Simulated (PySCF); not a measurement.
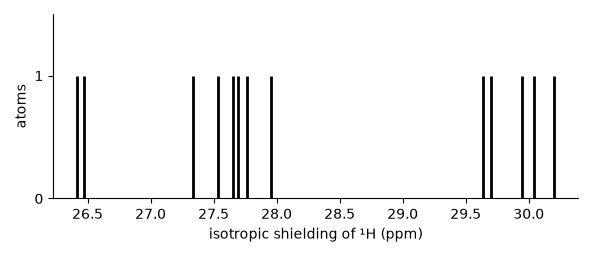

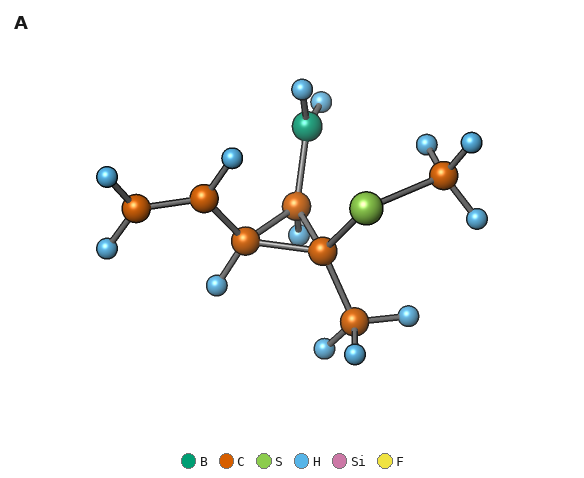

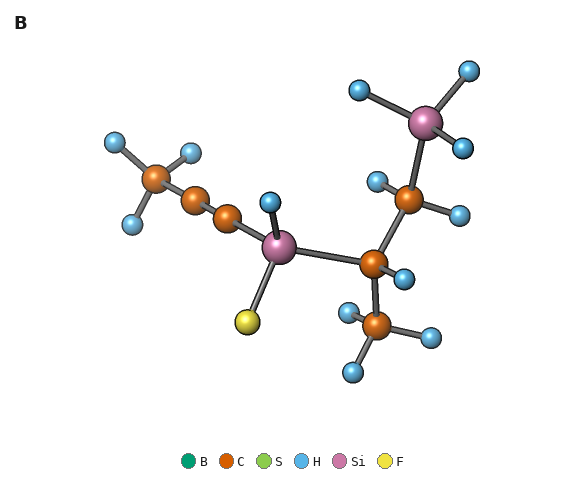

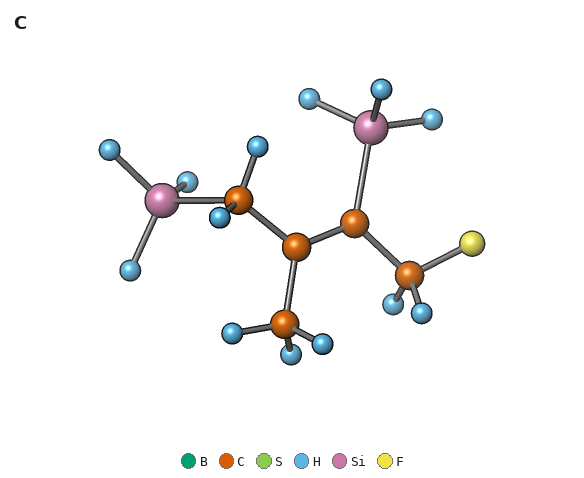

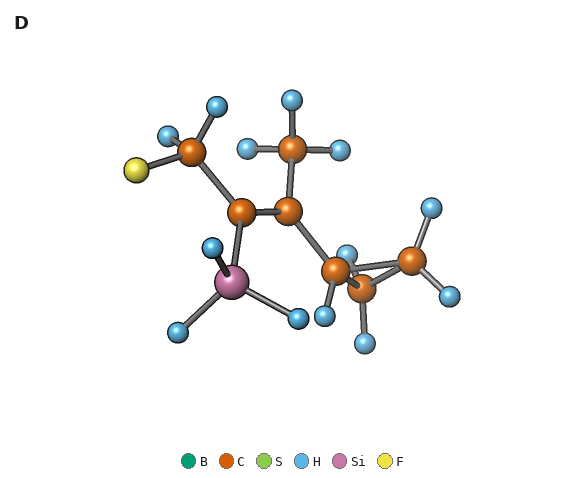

The sticks are computed shieldings of one of the molecules, for one fixed geometry (GFN2-xTB) with near-equal lines merged to their mean. Low shielding means a high chemical shift. Method: GIAO PBE0/pcSseg-1 NMR shielding, non-relativistic, gas phase (PySCF 2.14.0).

Which molecule gives this pattern?

C, `C/C(C[SiH3])=C(/[SiH3])CF`. Its 13 H atoms give lines at 26.42, 26.47, 27.34, 27.54, 27.65, 27.70, 27.76, 27.96, 29.64, 29.70, 29.95, 30.04, 30.20 ppm.

The geometry is semi-empirical. Around B, Si such bond lengths and angles can be off by a tenth of an ångström or more and by several degrees, and values that hang on the shape move with them.

Run times: 4 timed runs behind this (PBE0/pcSseg-1 NMR shielding; inputs of 21 to 22 atoms) needed 94 s to 1.8 min of wall time each, on one thread of Arm Neoverse N1. The hosts were shared, so the times are rough.
